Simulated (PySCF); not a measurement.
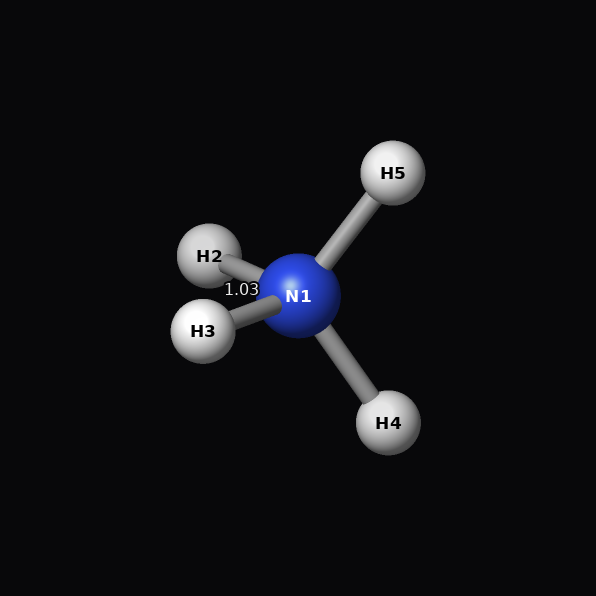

Bond lengths are marked in Å; every bond is drawn as one stick. Charge +1, singlet. The computed structure is the end point of a PBE0-D3(BJ)/def2-SVP optimisation. No frequency run is at hand to confirm it as a minimum.

**Which of the marked bonds are single, double, triple or aromatic?**

N1–H3 single. This is one Lewis structure.

**Give the structure as SMILES.**

[NH4+]

The PBE0-D3(BJ)/def2-SVP geometry optimisation behind this (5 atoms in its input) took 0.7 s (wall time) on one thread (processor not recorded).
